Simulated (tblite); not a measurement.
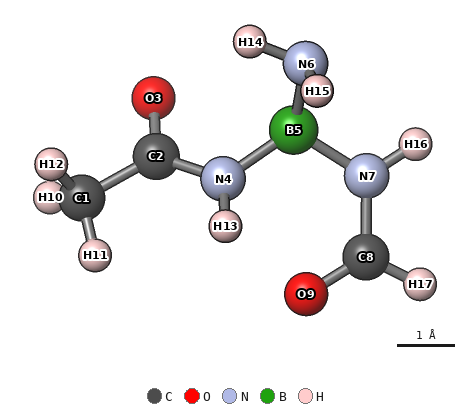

Figure 1. The input geometry (ball-and-stick view, seen at a tilt; atoms are numbered from 1 in the order of the input). Bond lengths as drawn: B–N 1.54 Å, C–C 1.52 Å, C–H 1.09 to 1.12 Å, C–N 1.40 to 1.43 Å, C–O 1.26 to 1.28 Å and H–N 1.04 to 1.07 Å.

**Geometry relaxation of C₃H₈BN₃O₂ (part 1 of 2)**

- system: C₃H₈BN₃O₂
- method: GFN2-xTB geometry optimisation, gas phase (tblite 0.8.0)

It belongs to a series of runs on one base structure; here: CH2 replaced by C=O.

### The input
```
{"job": {"kind": "relax", "xc": "GFN2-xTB", "basis": "xTB"}, "charge": 0, "multiplicity": 1}
C      2.774300     0.615400     0.072000
C      1.539400    -0.161100    -0.342600
O      1.745500    -1.079400    -1.206300
N      0.268900     0.082900     0.198900
B     -0.879800    -0.807400    -0.297700
N     -1.117500    -2.105500     0.488700
N     -2.184800    -0.043500    -0.603000
C     -2.275500     1.371600    -0.393800
O     -1.299800     2.051300     0.028900
H      3.441000     0.759300    -0.791400
H      2.432400     1.563100     0.503400
H      3.261300    -0.044300     0.828700
H      0.094600     0.825400     0.941600
H     -0.129900    -2.456000     0.701800
H     -1.456900    -1.758000     1.424700
H     -2.983600    -0.622300    -0.936500
H     -3.236700     1.820600    -0.627200
```

The first line tells a small driver script what to run in tblite; the rest is the geometry in Å.

Hardware: 1 CPU thread, shared host.

Command:
```bash
OMP_NUM_THREADS=1 python <driver script> task.json out
```

### The program's output
```
step      E/eV     max force
  0    -779.12740    4.257
  1    -779.80231    4.104
  2    -780.27097    1.763
  3    -780.50116    1.514
  4    -780.57292    1.047
  5    -780.65454    0.861
  6    -780.74850    1.133
  7    -780.85356    0.807
  8    -780.92539    0.723
  9    -781.03848    0.742
 10    -781.13823    1.013
 11    -781.21405    0.895
 12    -781.26612    0.679
 13    -781.27563    1.759
 14    -781.34779    0.618
 15    -781.40077    0.596
 16    -781.45653    0.382
 17    -781.47551    0.367
 18    -781.50126    0.456
 19    -781.53627    0.471
 20    -781.56414    0.382
 21    -781.59056    0.361
 22    -781.61451    0.347
 23    -781.62774    0.721
 24    -781.64291    0.233
 25    -781.65106    0.220
 26    -781.66741    0.283
 27    -781.67846    0.308
 28    -781.69265    0.235
 29    -781.70119    0.239
 30    -781.70924    0.264
 31    -781.72009    0.306
 32    -781.73867    0.430
 33    -781.75884    0.416
 34    -781.77959    0.504
 35    -781.79704    0.500
 36    -781.81928    0.518
 37    -781.84332    0.730
 38    -781.87161    0.550
 39    -781.88885    0.869
 40    -781.90049    0.557
 41    -781.91246    0.235
 42    -781.92435    0.497
 43    -781.93165    0.420
 44    -781.93824    0.320
 45    -781.94466    0.203
 46    -781.95100    0.149
 47    -781.95621    0.422
 48    -781.95962    0.226
 49    -781.96343    0.198
 50    -781.96786    0.128
 51    -781.97033    0.124
 52    -781.97478    0.129
 53    -781.97857    0.123
 54    -781.98132    0.111
 55    -781.98306    0.099
 56    -781.98437    0.157
 57    -781.98546    0.092
 58    -781.98619    0.075
 59    -781.98676    0.076
 60    -781.98745    0.060
 61    -781.98799    0.053
 62    -781.98832    0.046
 63    -781.98859    0.044
 64    -781.98893    0.042
 65    -781.98936    0.043
 66    -781.98977    0.045
 67    -781.99006    0.039
 68    -781.99030    0.038
 69    -781.99062    0.041
 70    -781.99104    0.053
 71    -781.99151    0.052
 72    -781.99194    0.057
 73    -781.99233    0.050
 74    -781.99275    0.042
 75    -781.99322    0.045
 76    -781.99360    0.043
 77    -781.99383    0.040
 78    -781.99399    0.032
 79    -781.99413    0.027
 80    -781.99425    0.029
 81    -781.99437    0.030
 82    -781.99448    0.027
 83    -781.99461    0.023
 84    -781.99472    0.019
 85    -781.99479    0.014
 86    -781.99483    0.014
 87    -781.99487    0.015
 88    -781.99493    0.020
 89    -781.99502    0.024
 90    -781.99514    0.028
 91    -781.99527    0.027
 92    -781.99542    0.032
 93    -781.99559    0.032
 94    -781.99579    0.031
 95    -781.99604    0.040
 96    -781.99637    0.052
 97    -781.99689    0.060
 98    -781.99768    0.073
 99    -781.99872    0.087
100    -781.99970    0.111
101    -781.99718    0.207
102    -782.00084    0.062
103    -782.00122    0.054
104    -782.00237    0.090
105    -782.00298    0.048
106    -782.00348    0.098
107    -782.00400    0.035
108    -782.00423    0.037
109    -782.00464    0.066
110    -782.00501    0.051
111    -782.00532    0.054
112    -782.00554    0.028
113    -782.00571    0.036
114    -782.00592    0.040
115    -782.00615    0.047
116    -782.00653    0.045
117    -782.00699    0.053
118    -782.00740    0.051
119    -782.00670    0.183
120    -782.00776    0.046
121    -782.00788    0.031
122    -782.00800    0.021
123    -782.00829    0.039
124    -782.00842    0.043
125    -782.00855    0.040
126    -782.00869    0.014
127    -782.00872    0.019
128    -782.00873    0.019
129    -782.00875    0.012
130    -782.00877    0.011
131    -782.00880    0.014
132    -782.00887    0.022
133    -782.00896    0.027
134    -782.00907    0.026
135    -782.00916    0.027
136    -782.00925    0.025
137    -782.00933    0.025
138    -782.00939    0.022
139    -782.00942    0.012
140    -782.00943    0.010
```

### Trajectory as extended XYZ (Å, eV, eV/Å), 13 of the 141 frames kept, from step=0 to step=140
```
17
Properties=species:S:1:pos:R:3:forces:R:3 step=0 energy=-779.12740
C     2.7743    0.6154    0.0720   -0.8260  -0.1000   0.7700
C     1.5394   -0.1611   -0.3426   -0.0440  -2.1100  -1.9310
O     1.7455   -1.0794   -1.2063   -1.5790   2.3380   2.4030
N     0.2689    0.0829    0.1989    1.3950  -1.0080  -0.9630
B    -0.8798   -0.8074   -0.2977   -1.8070   1.3790   2.9130
N    -1.1175   -2.1055    0.4887    2.1880   1.4450   0.2070
N    -2.1848   -0.0435   -0.6030    1.3190   0.8740   0.1900
C    -2.2755    1.3716   -0.3938    3.4270  -0.8040   0.6560
O    -1.2998    2.0513    0.0289   -3.5890  -1.8690  -1.3230
H     3.4410    0.7593   -0.7914   -0.3920  -0.1000   0.4940
H     2.4324    1.5631    0.5034    0.5440  -0.1610   0.0100
H     3.2613   -0.0443    0.8287   -0.0890   0.7760  -0.4670
H     0.0946    0.8254    0.9416    0.4120  -1.0980  -1.7040
H    -0.1299   -2.4560    0.7018   -1.7210   0.1430  -0.3790
H    -1.4569   -1.7580    1.4247    0.1550  -0.7070  -1.3300
H    -2.9836   -0.6223   -0.9365    0.7630   1.0950   0.4670
H    -3.2367    1.8206   -0.6272   -0.1570  -0.0920  -0.0120
17
Properties=species:S:1:pos:R:3:forces:R:3 step=12 energy=-781.26612
C     2.7202    0.5836    0.0834   -0.0860   0.1470   0.0830
C     1.5661   -0.2507   -0.4097    0.1070  -0.2840  -0.1130
O     1.7056   -1.1461   -1.2121    0.0580  -0.4390  -0.0970
N     0.3646    0.0756    0.1216    0.2090  -0.0950  -0.0010
B    -0.8894   -0.6611    0.0825    0.0500   0.0760   0.4590
N    -1.0248   -1.9477    0.6170    0.5360   0.1970  -0.3680
N    -2.0570    0.0545   -0.3711   -0.1840   0.0590   0.0890
C    -2.2487    1.3898   -0.3780    0.0390   0.1370  -0.0540
O    -1.4901    2.2378    0.0167    0.1610  -0.0660   0.1150
H     3.3862    0.7892   -0.7483    0.1630  -0.0520   0.1360
H     2.3526    1.5020    0.5145    0.0340   0.3830   0.0070
H     3.2336    0.0453    0.8783    0.1480  -0.1120  -0.1990
H     0.3665    1.0009    0.5204   -0.5000   0.1620   0.0390
H    -0.2034   -2.5203    0.6305    0.2310  -0.1480   0.2550
H    -1.7529   -2.2974    1.2022   -0.3970  -0.1020  -0.3010
H    -2.8021   -0.4834   -0.7771   -0.1990  -0.1360   0.1400
H    -3.2339    1.6402   -0.7807   -0.3700   0.2710  -0.1910
17
Properties=species:S:1:pos:R:3:forces:R:3 step=23 energy=-781.62774
C     2.7317    0.6017    0.0528    0.0930   0.0130   0.0600
C     1.5734   -0.2949   -0.3619    0.2470  -0.0180   0.0340
O     1.7273   -1.3206   -0.9915    0.0750   0.0330   0.1660
N     0.3525    0.1091    0.0830    0.1260   0.0980   0.1010
B    -0.8736   -0.6273    0.1501   -0.3400  -0.1390   0.0770
N    -0.9609   -1.9360    0.5982   -0.5560  -0.2000  -0.1760
N    -2.1141    0.0730   -0.1826   -0.0090  -0.0130  -0.2000
C    -2.2598    1.4065   -0.3356   -0.1280  -0.1010  -0.1280
O    -1.4853    2.2498    0.0418    0.1420   0.0730   0.0060
H     3.4347    0.7879   -0.7613   -0.2010  -0.1950   0.0260
H     2.4162    1.5550    0.4663   -0.1810   0.0010  -0.0870
H     3.2674    0.0683    0.8410    0.0370  -0.0150  -0.1040
H     0.2421    1.0821    0.3202    0.0700   0.3030   0.0150
H    -0.1385   -2.4609    0.8212    0.0400  -0.2200  -0.0380
H    -1.8375   -2.4581    0.6207    0.6850   0.2240   0.0300
H    -2.8844   -0.4906   -0.5113   -0.0190   0.0360   0.1170
H    -3.1982    1.6670   -0.8611   -0.0810   0.1190   0.1000
17
Properties=species:S:1:pos:R:3:forces:R:3 step=35 energy=-781.79704
C     2.7212    0.6049    0.0703   -0.1080  -0.0670  -0.0240
C     1.5656   -0.3634   -0.1182   -0.1120  -0.0140  -0.2160
O     1.7022   -1.4991   -0.5316    0.3910   0.0930   0.2980
N     0.3348    0.1429    0.1681   -0.0420   0.0710  -0.1460
B    -0.8955   -0.6145    0.0965    0.0920   0.0660   0.2320
N    -0.9108   -1.9645    0.4323   -0.1540  -0.0780  -0.0600
N    -2.1320    0.0986   -0.2393    0.0030   0.0150   0.1750
C    -2.2765    1.4406   -0.3477    0.0730  -0.0040   0.0040
O    -1.4099    2.2566   -0.1364   -0.0030   0.0160  -0.0770
H     3.2730    0.6632   -0.8660    0.0570   0.0010   0.0810
H     2.4075    1.6021    0.3764   -0.1130  -0.1350  -0.1080
H     3.3778    0.2090    0.8397    0.1090  -0.0890  -0.0390
H     0.2733    1.1538    0.2149   -0.1780  -0.0350   0.1010
H    -0.0640   -2.4655    0.6643   -0.1160   0.2150  -0.2040
H    -1.7079   -2.5743    0.3463    0.0530   0.1130   0.0070
H    -2.9758   -0.4486   -0.3164   -0.0140   0.0300  -0.1100
H    -3.2901    1.7702   -0.6631    0.0640  -0.1990   0.0860
17
Properties=species:S:1:pos:R:3:forces:R:3 step=47 energy=-781.95621
C     2.6936    0.6073    0.0599    0.0520  -0.0180   0.0160
C     1.5767   -0.4023    0.1517   -0.0310   0.2730   0.1170
O     1.8003   -1.5919    0.2242    0.0590  -0.4180   0.0000
N     0.3262    0.1242    0.1453   -0.1010   0.1190  -0.0590
B    -0.9123   -0.6086    0.0649   -0.0600   0.0060   0.0360
N    -0.9042   -1.9846    0.2005   -0.0740  -0.0700  -0.1090
N    -2.1552    0.1362   -0.1357   -0.0200   0.0370  -0.0130
C    -2.2732    1.4678   -0.3197   -0.1240  -0.0990   0.0310
O    -1.3660    2.2591   -0.3859    0.2060   0.1770   0.0360
H     3.1295    0.5258   -0.9329   -0.0070   0.1260  -0.0720
H     2.3457    1.6207    0.2425    0.0980  -0.0490  -0.0410
H     3.4707    0.3300    0.7665    0.0290   0.0710   0.0760
H     0.2612    1.1349    0.0974   -0.0870  -0.0090  -0.0890
H     0.0080   -2.4024    0.3124    0.0440  -0.1550  -0.0010
H    -1.6550   -2.6329    0.0433    0.0030   0.0990   0.0790
H    -3.0273   -0.3704   -0.1388    0.0550  -0.0880   0.0340
H    -3.3256    1.7991   -0.4055   -0.0420  -0.0010  -0.0420
17
Properties=species:S:1:pos:R:3:forces:R:3 step=58 energy=-781.98619
C     2.7083    0.6187    0.0708   -0.0150  -0.0160  -0.0170
C     1.5875   -0.3914    0.1737    0.0010   0.0100   0.0530
O     1.8007   -1.5823    0.3012    0.0490  -0.0130  -0.0060
N     0.3334    0.1271    0.0971    0.0060  -0.0150  -0.0630
B    -0.8955   -0.6179    0.0546   -0.0220  -0.0160   0.0310
N    -0.9161   -1.9995    0.1440   -0.0040   0.0190   0.0040
N    -2.1384    0.1363   -0.1009   -0.0450  -0.0230  -0.0560
C    -2.2647    1.4639   -0.3015    0.0060   0.0160   0.0260
O    -1.3616    2.2678   -0.3343   -0.0100  -0.0100   0.0050
H     3.1212    0.5564   -0.9355    0.0220   0.0260   0.0240
H     2.3639    1.6325    0.2524    0.0090  -0.0200   0.0180
H     3.4946    0.3539    0.7738   -0.0010   0.0200  -0.0290
H     0.2363    1.1322   -0.0060    0.0370  -0.0030  -0.0120
H    -0.0368   -2.4849    0.2455    0.0120   0.0040   0.0030
H    -1.7261   -2.5898    0.1033   -0.0130   0.0050   0.0100
H    -2.9972   -0.3916   -0.1083   -0.0320   0.0050   0.0000
H    -3.3167    1.7806   -0.4398    0.0010   0.0120   0.0070
```

Time and hardware: the GFN2-xTB geometry optimisation behind this (17 atoms in its input) took 1.4 s of wall time on one thread of Arm Neoverse N1, with a peak memory of 0.18 GiB. The machine was shared with other jobs, which can slow a run.
